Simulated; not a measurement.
# Ionisation energy of three layers of In₂S₂

Three layers of In₂S₂ between vacuum on both sides (PBE-D3(BJ), 12 × 12 k-points in the plane). The curve is the electrostatic potential energy of an electron, averaged over planes parallel to the surface; zero is the valence edge.

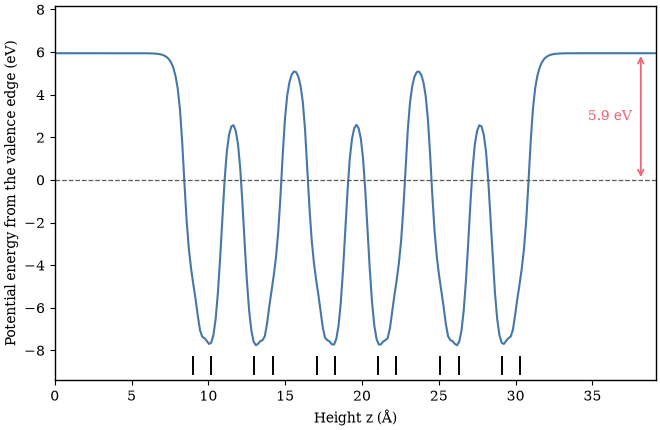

Away from the layers the potential is flat, and its height above the valence edge is the ionisation energy: 5.9 eV on both faces. The ticks at the foot mark the 12 atomic layers, 21.3 Å from the first to the last. Near the atoms the curve depends on how their cores are smoothed; only its flat parts count here. PBE puts the valence edge too high as a rule, so measured ionisation energies tend to be larger. Whether such a sheet can be made isn't tested here.

Unless a measurement is named, the values are calculated.

Cost of the run (SCF, bands and DOS, PBE-D3(BJ), InS, 12 atoms, k-mesh 12×12×1, cutoff 420 eV): 85 s of wall time on 4 threads of Intel Xeon at 2.50GHz (Skylake/Cascade Lake), shared host.
